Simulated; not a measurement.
# SrSc2: one candidate structure, part 2 of 3

Aim: relax SrSc2 from this start, CaC2 type (I4/mmm, No. 139), and see where it ends.

DFT PBE, scalar-relativistic, plane waves, PAW. Earlier steps stand in the parts before.

### 3 A loose first relaxation

input.yaml reads:

```yaml
crystal:
  lattice:
    - [-2.2526186816, 2.2526186816, 3.6945262696]
    - [2.2526186816, -2.2526186816, 3.6945262696]
    - [2.2526186816, 2.2526186816, -3.6945262696]
  atoms:
    - { symbol: Sr, position: [0.0, 0.0, 0.0] }
    - { symbol: Sc, position: [0.593, 0.593, 0.0] }
    - { symbol: Sc, position: [0.407, 0.407, 0.0] }
basis:
  ecutwfc: 420
kpoints:
  mp_grid: { grid: [6, 6, 6] }
hamiltonian:
  xc: pbe
scf:
  occupations: { method: gaussian, width: 0.1 }
  lower_state_search: "off"
output:
  forces: true
  stress: true
  eigenvalues: true
relax:
  adjacent_minimum: "off"
  f_tol: 0.04
  max_steps: 70
  cell: { stress_tol: 0.4 }
```

Run with:

```bash
$ dft run input.yaml --threads 1 --pin off --max-ram 2560MiB --backend cpu --events-out ev --progress --plain --runs-dir out
```

Standard output:

```text
Warning: RAYON_NUM_THREADS=1 ignored (pool sized by the plan → 1); use --threads N
Engine: dft, aarch64-unknown-linux-gnu
Pseudopotentials: kind: paw
Pseudopotential: Sr, paw, valence charge 10, recommended cutoff 420 eV (normal), Sr.paw
Pseudopotential: Sc, paw, valence charge 11, recommended cutoff 420 eV (normal), Sc.paw
Functional definition: PBE
  parameter kappa = 0.804
  parameter beta = 0.06672455060314922
  exchange = pbe_x(kappa = kappa, mu = beta*pi^2/3)
  correlation = pbe_c(beta = beta)
Crystal: 3 atoms, lattice volume = 74.988 Å³
Basis set: ecut = 420 eV, 1477 PW (Γ), exchange–correlation on 72×72×72 points (8 copies of the dense FFT grid, shifted against one another)
Bands: 20, of which v1, the nominal top of the filled ones, is band 16 counted from 1 (15 counted from 0)
Symmetry: 16 space group operations
Space group: I4/mmm (ITA 139), of the structure as read, at distance tolerance 4.2e-5 Å
k-points: 30 of 216
Non-local potential: Sr, projectors of the file, l = 0: 3, l = 1: 2, l = 2: 2
Non-local potential: Sc, projectors of the file, l = 0: 3, l = 1: 2, l = 2: 3, l = 3: 1
PAW form: soft (Blöchl's): semilocal exchange-correlation on the pseudo side does not see the compensation charge
PAW one-centre angular grid: Sr, 110 points (default); XC on 64 Gauss nodes
PAW one-centre angular grid: Sc, 590 points (default); XC on 64 Gauss nodes
Initial density: superposition of atomic densities (neutral atoms: chi_scale 0, normalization atom), corrected by the library's trained network
Initial wavefunctions: pseudopotential atomic-orbital guess
Functional: x = pbe(κ = 0.804, μ = 0.2195149727645171), c = pbe(β = 0.06672455060314922)
SCF iter   1: F=—  HF=-35038.183997 eV  |F-HF|=—  |Δ(HF+E_count)|=         —  Δρ=9.40e0  dr2=2.56e4  ethr=1.77e-3  ⟨swp⟩=57.6  Hψ=19369  notcnv=0  defer=74
preconditioner: auto → none  [insulator: Δε(μ)=0.193 eV  Ē_g=37.180 eV  σ=0.100 eV  W_gap=0.83  n_scr=14 (ndim 8)  ℏωp=10.5 eV  f_vac=0.441  D(μ)=0.08/eV (n_scr^D=0)  ε∞_Penn≈1.1]
SCF iter   2: F=—  HF=-12340.046674 eV  |F-HF|=—  |Δ(HF+E_count)|=    2.27e4  Δρ=3.97e0  dr2=5.06e3  ethr=1.77e-3  ⟨swp⟩=25.8  Hψ=19122  notcnv=0  defer=29
SCF iter   3: F=—  HF=-9422.068193 eV  |F-HF|=—  |Δ(HF+E_count)|=    2.92e3  Δρ=1.57e0  dr2=3.25e3  ethr=1.77e-3  ⟨swp⟩=16.6  Hψ=10790  notcnv=0  defer=23
SCF iter   4: F=—  HF=-7959.938128 eV  |F-HF|=—  |Δ(HF+E_count)|=    1.46e3  Δρ=6.26e-1  dr2=4.69e2  ethr=1.77e-3  ⟨swp⟩=13.0  Hψ=6302  notcnv=0  defer=22
SCF iter   5: F=—  HF=-7822.460529 eV  |F-HF|=—  |Δ(HF+E_count)|=    1.37e2  Δρ=2.94e-1  dr2=8.27e1  ethr=1.77e-3  ⟨swp⟩=10.3  Hψ=4041  notcnv=0  defer=15
SCF iter   6: F=—  HF=-7794.951924 eV  |F-HF|=—  |Δ(HF+E_count)|=    2.75e1  Δρ=1.50e-1  dr2=2.03e1  ethr=1.77e-3  ⟨swp⟩=11.0  Hψ=3410  notcnv=0  defer=25
SCF iter   7: F=—  HF=-7793.194675 eV  |F-HF|=—  |Δ(HF+E_count)|=    1.76e0  Δρ=7.95e-2  dr2=3.25e0  ethr=1.77e-3  ⟨swp⟩=7.5  Hψ=2212  notcnv=0  defer=6
SCF iter   8: F=—  HF=-7793.993846 eV  |F-HF|=—  |Δ(HF+E_count)|=   7.99e-1  Δρ=8.45e-2  dr2=1.07e1  ethr=1.77e-3  ⟨swp⟩=7.5  Hψ=2153  notcnv=0  defer=19  recentre
SCF iter   9: F=—  HF=-7792.352488 eV  |F-HF|=—  |Δ(HF+E_count)|=    1.64e0  Δρ=2.05e-2  dr2=3.65e-1  ethr=1.77e-3  ⟨swp⟩=7.7  Hψ=2170  notcnv=0  defer=8
SCF iter  10: F=—  HF=-7792.256298 eV  |F-HF|=—  |Δ(HF+E_count)|=   9.62e-2  Δρ=5.81e-3  dr2=4.30e-2  ethr=1.14e-3  ⟨swp⟩=4.6  Hψ=1405  notcnv=0  defer=3
SCF iter  11: F=—  HF=-7792.250380 eV  |F-HF|=—  |Δ(HF+E_count)|=   5.92e-3  Δρ=1.01e-3  dr2=6.36e-4  ethr=1.34e-4  ⟨swp⟩=2.5  Hψ=803  notcnv=0  defer=2
SCF iter  12: F=—  HF=-7792.250343 eV  |F-HF|=—  |Δ(HF+E_count)|=   3.70e-5  Δρ=4.00e-4  dr2=3.16e-4  ethr=1.99e-6  ⟨swp⟩=4.1  Hψ=1238  notcnv=0  defer=1
SCF iter  13: F=—  HF=-7792.250297 eV  |F-HF|=—  |Δ(HF+E_count)|=   4.51e-5  Δρ=7.58e-5  dr2=5.75e-6  ethr=9.89e-7  ⟨swp⟩=2.1  Hψ=726  notcnv=0  defer=1
SCF iter  14: F=—  HF=-7792.250298 eV  |F-HF|=—  |Δ(HF+E_count)|=   9.34e-7  Δρ=4.72e-5  dr2=3.08e-6  ethr=1.80e-8  ⟨swp⟩=3.7  Hψ=1042  notcnv=0  defer=1
SCF iter  15: F=-7792.250298 eV  HF=-7792.250298 eV  |F-HF|=2.06e-8  |Δ(HF+E_count)|=   4.85e-7  Δρ=5.10e-6  dr2=2.51e-8  ethr=3.13e-10  ⟨swp⟩=14.2  Hψ=5218  notcnv=0
SCF 1 converged in 15 iterations: F = -7792.250298 eV  dr2 = 2.51e-8
relax step   1: F+E_penalty+E_count = -7792.25029785 eV  Δ(F+E_penalty+E_count) = +0.000e0 eV  max|allowed force component| = 9.571e1 eV/Å  Δτ_max = 0.0000 Å  P = +97.157 GPa  Ω = 74.988 Å³  (15 SCF iters, dr2 threshold 1.00e-7 eV, accepted)
[... from here on, the SCF cycles and remarks between the steps are left out ...]
relax step   2: F+E_penalty+E_count = -7809.34817023 eV  Δ(F+E_penalty+E_count) = -1.710e1 eV  max|allowed force component| = 1.212e1 eV/Å  Δτ_max = 0.1950 Å  P = +20.812 GPa  Ω = 76.285 Å³  energy of the carried Pulay correction = -1.503e-3 eV  (9 SCF iters, dr2 threshold 3.00e-7 eV, accepted)
relax step   3: F+E_penalty+E_count = -7810.52297558 eV  Δ(F+E_penalty+E_count) = -1.175e0 eV  max|allowed force component| = 8.503e0 eV/Å  Δτ_max = 0.0005 Å  P = +14.692 GPa  Ω = 80.476 Å³  energy of the carried Pulay correction = -6.192e-3 eV  (7 SCF iters, dr2 threshold 3.00e-7 eV, accepted)
relax step   4: F+E_penalty+E_count = -7811.69185217 eV  Δ(F+E_penalty+E_count) = -1.169e0 eV  max|allowed force component| = 4.942e0 eV/Å  Δτ_max = 0.0269 Å  P = +9.238 GPa  Ω = 84.383 Å³  energy of the carried Pulay correction = -1.034e-2 eV  (7 SCF iters, dr2 threshold 3.00e-7 eV, accepted)
relax step   5: F+E_penalty+E_count = -7812.56912361 eV  Δ(F+E_penalty+E_count) = -8.773e-1 eV  max|allowed force component| = 2.878e0 eV/Å  Δτ_max = 0.0430 Å  P = +5.676 GPa  Ω = 88.038 Å³  energy of the carried Pulay correction = -1.405e-2 eV  (7 SCF iters, dr2 threshold 3.00e-7 eV, accepted)
relax step   6: F+E_penalty+E_count = -7813.22367848 eV  Δ(F+E_penalty+E_count) = -6.546e-1 eV  max|allowed force component| = 1.895e0 eV/Å  Δτ_max = 0.0585 Å  P = +3.659 GPa  Ω = 91.175 Å³  energy of the carried Pulay correction = -1.710e-2 eV  (7 SCF iters, dr2 threshold 3.00e-7 eV, accepted)
relax step   7: F+E_penalty+E_count = -7813.75456653 eV  Δ(F+E_penalty+E_count) = -5.309e-1 eV  max|allowed force component| = 1.186e0 eV/Å  Δτ_max = 0.0808 Å  P = +1.788 GPa  Ω = 94.016 Å³  energy of the carried Pulay correction = -1.976e-2 eV  (7 SCF iters, dr2 threshold 3.00e-7 eV, accepted)
relax step   8: F+E_penalty+E_count = -7814.20099971 eV  Δ(F+E_penalty+E_count) = -4.464e-1 eV  max|allowed force component| = 1.197e-1 eV/Å  Δτ_max = 0.1581 Å  P = +0.845 GPa  Ω = 92.017 Å³  energy of the carried Pulay correction = -1.790e-2 eV  (7 SCF iters, dr2 threshold 3.00e-7 eV, accepted)
relax step   9: F+E_penalty+E_count = -7814.31195048 eV  Δ(F+E_penalty+E_count) = -1.110e-1 eV  max|allowed force component| = 5.325e-2 eV/Å  Δτ_max = 0.0365 Å  P = +0.104 GPa  Ω = 90.971 Å³  energy of the carried Pulay correction = -1.690e-2 eV  (6 SCF iters, dr2 threshold 3.00e-7 eV, accepted)
relax step  10: F+E_penalty+E_count = -7814.33496772 eV  Δ(F+E_penalty+E_count) = -2.302e-2 eV  max|allowed force component| = 4.772e-2 eV/Å  Δτ_max = 0.0279 Å  P = -0.063 GPa  Ω = 89.413 Å³  energy of the carried Pulay correction = -1.540e-2 eV  (6 SCF iters, dr2 threshold 3.00e-7 eV, accepted)
relax step  11: F+E_penalty+E_count = -7814.33564253 eV  Δ(F+E_penalty+E_count) = -6.748e-4 eV  max|allowed force component| = 2.030e-3 eV/Å  Δτ_max = 0.0046 Å  P = -0.094 GPa  Ω = 89.265 Å³  energy of the carried Pulay correction = -1.525e-2 eV  (5 SCF iters, dr2 threshold 1.42e-7 eV, accepted)
relax step  12: F+E_penalty+E_count = -7814.55257744 eV  Δ(F+E_penalty+E_count) = -2.169e-1 eV  max|allowed force component| = 4.806e-2 eV/Å  Δτ_max = 0.0000 Å  P = +2.375 GPa  Ω = 89.265 Å³  stress off target by 7.02e0 GPa  SCF on the basis re-selected at this cell (its energy is not comparable with the rows above)  (7 SCF iters)
relax step  13: F+E_penalty+E_count = -7814.67527960 eV  Δ(F+E_penalty+E_count) = -1.227e-1 eV  max|allowed force component| = 9.279e-3 eV/Å  Δτ_max = 0.0125 Å  P = +1.926 GPa  Ω = 89.929 Å³  energy of the carried Pulay correction = -5.306e-5 eV  (6 SCF iters, dr2 threshold 3.00e-7 eV, accepted)
relax step  14: F+E_penalty+E_count = -7814.77100108 eV  Δ(F+E_penalty+E_count) = -9.572e-2 eV  max|allowed force component| = 3.766e-2 eV/Å  Δτ_max = 0.0162 Å  P = +1.198 GPa  Ω = 91.551 Å³  energy of the carried Pulay correction = -1.945e-4 eV  (6 SCF iters, dr2 threshold 3.00e-7 eV, accepted)
relax step  15: F+E_penalty+E_count = -7814.85090700 eV  Δ(F+E_penalty+E_count) = -7.991e-2 eV  max|allowed force component| = 2.527e-3 eV/Å  Δτ_max = 0.0236 Å  P = +0.999 GPa  Ω = 92.183 Å³  energy of the carried Pulay correction = -2.418e-4 eV  (6 SCF iters, dr2 threshold 3.00e-7 eV, accepted)
relax step  16: F+E_penalty+E_count = -7814.91661443 eV  Δ(F+E_penalty+E_count) = -6.571e-2 eV  max|allowed force component| = 1.489e-2 eV/Å  Δτ_max = 0.0161 Å  P = +0.857 GPa  Ω = 92.836 Å³  energy of the carried Pulay correction = -2.903e-4 eV  (6 SCF iters, dr2 threshold 3.00e-7 eV, accepted)
relax step  17: F+E_penalty+E_count = -7814.96980601 eV  Δ(F+E_penalty+E_count) = -5.319e-2 eV  max|allowed force component| = 2.147e-2 eV/Å  Δτ_max = 0.0065 Å  P = +0.621 GPa  Ω = 93.603 Å³  energy of the carried Pulay correction = -3.480e-4 eV  (6 SCF iters, dr2 threshold 3.00e-7 eV, accepted)
relax step  18: F+E_penalty+E_count = -7815.00934782 eV  Δ(F+E_penalty+E_count) = -3.954e-2 eV  max|allowed force component| = 6.499e-3 eV/Å  Δτ_max = 0.0094 Å  P = +0.377 GPa  Ω = 94.340 Å³  energy of the carried Pulay correction = -4.019e-4 eV  (6 SCF iters, dr2 threshold 3.00e-7 eV, accepted)
relax step  19: F+E_penalty+E_count = -7815.03388813 eV  Δ(F+E_penalty+E_count) = -2.454e-2 eV  max|allowed force component| = 2.524e-2 eV/Å  Δτ_max = 0.0011 Å  P = +0.396 GPa  Ω = 93.938 Å³  energy of the carried Pulay correction = -3.555e-4 eV  (5 SCF iters, dr2 threshold 3.00e-7 eV, accepted)
relax step  20: F+E_penalty+E_count = -7815.03912401 eV  Δ(F+E_penalty+E_count) = -5.236e-3 eV  max|allowed force component| = 1.494e-2 eV/Å  Δτ_max = 0.0071 Å  P = -0.243 GPa  Ω = 95.459 Å³  energy of the carried Pulay correction = -4.794e-4 eV  (5 SCF iters, dr2 threshold 3.00e-7 eV, accepted)
relax step  21: F+E_penalty+E_count = -7815.07303353 eV  Δ(F+E_penalty+E_count) = -3.391e-2 eV  max|allowed force component| = 1.421e-2 eV/Å  Δτ_max = 0.0000 Å  P = +0.279 GPa  Ω = 95.459 Å³  stress off target by 1.22e0 GPa  SCF on the basis re-selected at this cell (its energy is not comparable with the rows above)  (6 SCF iters)
relax step  22: F+E_penalty+E_count = -7815.09197292 eV  Δ(F+E_penalty+E_count) = -1.894e-2 eV  max|allowed force component| = 4.788e-3 eV/Å  Δτ_max = 0.0029 Å  P = +0.394 GPa  Ω = 95.235 Å³  energy of the carried Pulay correction = +1.663e-5 eV  (5 SCF iters, dr2 threshold 3.00e-7 eV, accepted)
relax step  23: F+E_penalty+E_count = -7815.10116974 eV  Δ(F+E_penalty+E_count) = -9.197e-3 eV  max|allowed force component| = 8.548e-2 eV/Å  Δτ_max = 0.0081 Å  P = -0.158 GPa  Ω = 96.732 Å³  energy of the carried Pulay correction = -1.169e-4 eV  (6 SCF iters, dr2 threshold 3.00e-7 eV, accepted)
relax step  24: F+E_penalty+E_count = -7815.04516925 eV  Δ(F+E_penalty+E_count) = +5.600e-2 eV  max|allowed force component| = 6.460e-1 eV/Å  Δτ_max = 0.0531 Å  P = +0.955 GPa  Ω = 95.907 Å³  energy of the carried Pulay correction = -4.854e-5 eV  (7 SCF iters, dr2 threshold 3.00e-7 eV, rejected (line search))
relax step  25: F+E_penalty+E_count = -7815.10642595 eV  Δ(F+E_penalty+E_count) = -5.256e-3 eV  max|allowed force component| = 1.487e-2 eV/Å  Δτ_max = 0.0034 Å  P = +0.020 GPa  Ω = 96.421 Å³  energy of the carried Pulay correction = -9.159e-5 eV  (8 SCF iters, accepted)
relax step  26: F+E_penalty+E_count = -7815.10898106 eV  Δ(F+E_penalty+E_count) = -2.555e-3 eV  max|allowed force component| = 8.396e-3 eV/Å  Δτ_max = 0.0007 Å  P = +0.067 GPa  Ω = 96.353 Å³  energy of the carried Pulay correction = -8.734e-5 eV  (7 SCF iters, accepted)
relax step  27: F+E_penalty+E_count = -7815.11036503 eV  Δ(F+E_penalty+E_count) = -1.384e-3 eV  max|allowed force component| = 5.302e-3 eV/Å  Δτ_max = 0.0037 Å  P = +0.015 GPa  Ω = 96.488 Å³  energy of the carried Pulay correction = -1.013e-4 eV  (7 SCF iters, accepted)
relax step  28: F+E_penalty+E_count = -7815.11048968 eV  Δ(F+E_penalty+E_count) = -1.247e-4 eV  max|allowed force component| = 5.244e-3 eV/Å  Δτ_max = 0.0000 Å  P = +0.015 GPa  Ω = 96.488 Å³  stress off target by 1.56e-2 GPa  SCF on the basis re-selected at this cell (its energy is not comparable with the rows above)  (4 SCF iters)
basis re-selected at this cell: Δ(F+E_penalty+E_count) = -1.247e-4 eV, ΔP = +0.000 GPa vs the last step (what re-selecting the basis moved, of the pressure what is left beyond the Pulay correction that the steps carried, after the strain that the cell walked since its last selection, with what the two solves' SCF thresholds leave and, on support functions, any second-order correction that the steps lacked; it is no measure of the basis error at this ecutwfc). The dense FFT grid was sized anew with the basis: this SCF ran on 54×54×54 points, the steps before it on 48×48×48, so part of this shift can come from that change (see relax.cell in the input reference). This SCF's stress stands 1.56e-2 GPa from its target on what of the cell is left free (relax.cell.stress_tol is 4.00e-1 GPa) and its largest allowed force component is 5.24e-3 eV/Å (relax.f_tol is 4.00e-2 eV/Å): within both
SCF converged after 4 iterations
Free energy (F): -7815.110490 eV
Harris-Foulkes:  -7815.110490 eV  (|F-HF|=1.37e-10)
Internal energy: -7815.080476 eV  (E = F + TS)
E sigma→0 (E₀):  -7815.095483 eV
Entropy (-TS):   -0.030013 eV (-10.004 meV/atom)
Fermi energy:    7.628568 eV
--- Per-component energies (eV) ---
  E_band       = -481.645185
  E_kinetic    = 762.332740
  E_local      = -2642.485893  (includes V_loc(G=0)·N_el)
  E_nonlocal   = 369.815297
  E_hartree    = 859.147398
  E_xc         = -379.378412
  E_vxc        = -416.861589  (∫ρ·V_xc dr)
  E_paw        = -4605.671453  (= ΣΔE_a)
  E_vpaw       = -272.740164  (= ΣTr[D̂ρ^β])
  E_aug_tail   = 0.000018  (compensation charges beyond the density's cutoff)
  E_ewald      = -2178.840173
  E_smearing   = -0.030013  (= −TS)
  E_closure    = -0.000000  (closes the sum)
  Σ components = -7815.110490   (vs F -7815.110490, Δ=0.00e0)
--- Forces (eV/Å), atoms counted from 1 ---
  atom   1  Sr     0.00000000     0.00000000     0.00000000
  atom   2  Sc     0.00000000     0.00000000    -0.00524437
  atom   3  Sc     0.00000000     0.00000000     0.00524437
  max |Σ_I F_I| component: 1.04e-17 eV/Å
--- Stress (GPa, compression-positive) ---
        0.015580       0.000000       0.000000
        0.000000       0.015580       0.000000
        0.000000      -0.000000       0.014466
  P = ⅓ Tr σ = 0.0152 GPa (0.152 kbar)
--- Band table (eV; the first three rows and the last of 30) ---
  k-point 0: bands = ["-42.1111", "-42.0506", "-28.0689", "-20.8210", "-20.7165", "-20.7165", "-20.6795", "-20.5654", "-20.5654", "-10.0806", "-9.9180", "-9.9180", "3.1323", "5.8909", "6.1216", "7.1966", "8.4739", "8.4794", "9.0658", "9.0658"]
  k-point 1: bands = ["-42.1013", "-42.0559", "-28.0510", "-20.8215", "-20.7543", "-20.7395", "-20.6256", "-20.6057", "-20.5724", "-10.0509", "-10.0353", "-10.0225", "3.8827", "6.4960", "6.5672", "7.3334", "8.2189", "8.4617", "8.6921", "8.7686"]
  k-point 2: bands = ["-42.0817", "-42.0666", "-28.0155", "-20.8179", "-20.7854", "-20.7545", "-20.6892", "-20.5929", "-20.5864", "-10.2365", "-10.2246", "-9.9930", "5.6376", "7.2776", "7.4526", "7.4858", "7.6408", "7.7063", "8.1970", "8.4751"]
  k-point 29: bands = ["-42.1111", "-42.0506", "-28.0689", "-20.8213", "-20.7165", "-20.7165", "-20.6791", "-20.5654", "-20.5654", "-10.0821", "-9.9179", "-9.9179", "3.7767", "4.3135", "6.6892", "7.0834", "9.0771", "9.1186", "9.1186", "9.2037"]
--- Relaxed structure (25 steps of the walk, 24 accepted, 3 SCFs on fresh bases) ---
  F+E_penalty+E_count = -7815.11048968 eV   max|allowed force component| = 5.244e-3 eV/Å   (the final SCF, on the basis selected at the relaxed cell)
  cell:  # Å, volume = 96.4881 Å³
    - [-1.8272452436369777, 1.8272452436369777, 7.224707320415384]
    - [1.8272452436369777, -1.8272452436369777, 7.224707320415384]
    - [1.8272452436369777, 1.8272452436369777, -7.224707320415384]
  atoms:
    - { symbol: Sr, position: [-6.602889545447732e-18, -6.602889545447732e-18, -3.386219456973484e-34] }
    - { symbol: Sc, position: [0.6881711251828927, 0.6881711251828927, 6.750987499131486e-35] }
    - { symbol: Sc, position: [0.3118288748171072, 0.3118288748171072, 1.0716702809459932e-34] }
```

Run time: 2.1 min. Hardware: 1 thread of Arm Neoverse V1, shared host; peak memory 0.48 GiB.

Relaxation path:

```
step  E - E(step 1) (eV/cell)  largest force component (eV/Å)  pressure (GPa)  volume (Å³)
   1                   0.0000                         95.7141           97.16        74.99
   2                 -17.0979                         12.1240           20.81        76.28
   3                 -18.2727                          8.5032           14.69        80.48
   4                 -19.4416                          4.9415            9.24        84.38
   5                 -20.3188                          2.8781            5.68        88.04
   6                 -20.9734                          1.8952            3.66        91.17
   7                 -21.5043                          1.1863            1.79        94.02
   8                 -21.9507                          0.1197            0.84        92.02
   9                 -22.0617                          0.0533            0.10        90.97
  10                 -22.0847                          0.0477           -0.06        89.41
  11                 -22.0853                          0.0020           -0.09        89.27
  12                 -22.3023                          0.0481            2.38        89.27
  13                 -22.4250                          0.0093            1.93        89.93
  14                 -22.5207                          0.0377            1.20        91.55
  15                 -22.6006                          0.0025            1.00        92.18
  16                 -22.6663                          0.0149            0.86        92.84
  17                 -22.7195                          0.0215            0.62        93.60
  18                 -22.7590                          0.0065            0.38        94.34
  19                 -22.7836                          0.0252            0.40        93.94
  20                 -22.7888                          0.0149           -0.24        95.46
  21                 -22.8227                          0.0142            0.28        95.46
  22                 -22.8417                          0.0048            0.39        95.23
  23                 -22.8509                          0.0855           -0.16        96.73
  24                 -22.7949                          0.6460            0.95        95.91
  25                 -22.8561                          0.0149            0.02        96.42
  26                 -22.8587                          0.0084            0.07        96.35
  27                 -22.8601                          0.0053            0.02        96.49
  28                 -22.8602                          0.0052            0.02        96.49
```

Step 1 is the start. Steps 12, 21, 28 each repeat the geometry before them on a plane-wave basis chosen anew, so the energy can jump there without any move. Step 24 was tried and not accepted.

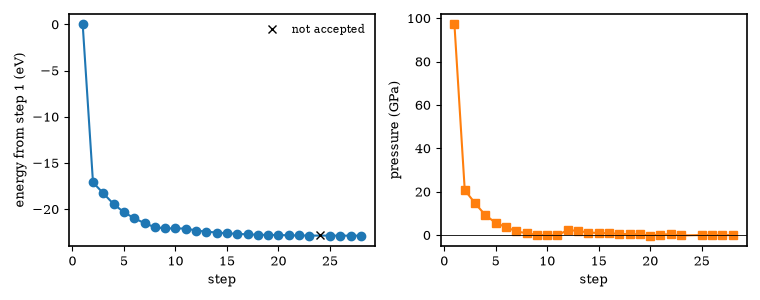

Energy and pressure along the relaxation.

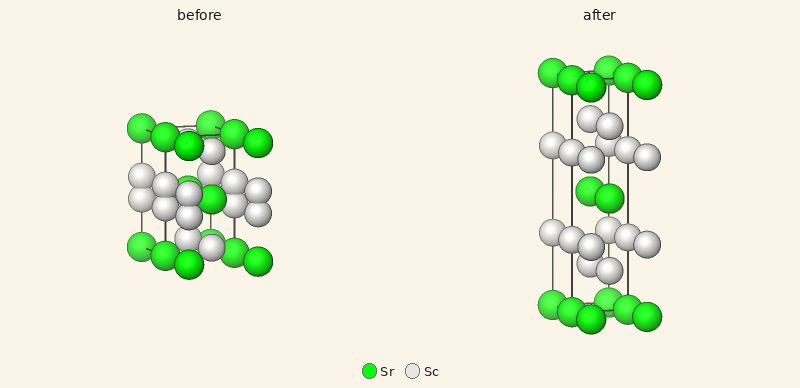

The structure before (left) and after (right) the relaxation, drawn at the same scale.

Lengths and angles in the start's conventional setting:

|  | before | after | change |
| --- | --- | --- | --- |
| a (Å) | 4.505 | 3.654 | -18.9 % |
| b (Å) | 4.505 | 3.654 | -18.9 % |
| c (Å) | 7.389 | 14.449 | +95.6 % |
| volume (Å³/atom) | 25.00 | 32.16 | +28.7 % |
| shortest distance (Å) | 1.374 | 3.142 | +128.6 % |
| space group (0.01 Å) | I4/mmm | I4/mmm | same |

The run keeps the 16 symmetry operations of the start, so it could not have lowered the symmetry.

[end of part 2 of 3]
